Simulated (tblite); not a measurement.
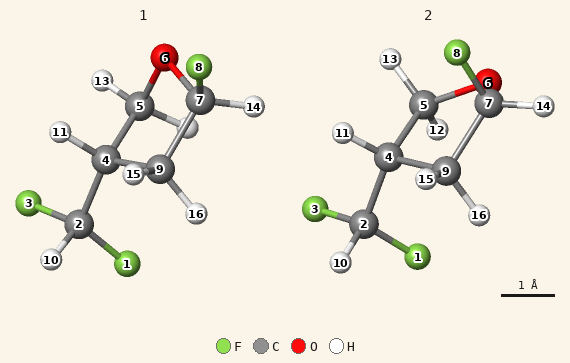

Two geometries of C₅H₇F₃O, drawn at one scale. One is the start of a relaxation, the other its converged end. A ball-and-stick model, seen from a free direction.

The calculation used GFN2-xTB geometry optimisation, gas phase (tblite). 

**Which of the two is the end point?**

Structure 2 is the relaxed one. After 60 geometry steps the energy has fallen by 0.618 eV. The largest move after the best rigid fit is that of O6, 0.95 Å. Largest moves by element: O 0.95 Å, H 0.82 Å, F 0.72 Å, C 0.09 Å. Near-neighbour distances that change, for instance: C4–C9 1.470 → 1.534 Å, C2–F3 1.405 → 1.355 Å, O6–C7 1.413 → 1.366 Å, C4–C5 1.501 → 1.545 Å. Among the angles between lasting bonds that change: F8–C7–H14 114.1° → 105.5°, C4–C5–O6 100.0° → 107.0°, C5–O6–C7 103.7° → 109.7°. Cost: 0.35 s on 1 thread of Arm Neoverse V1, on a shared host.
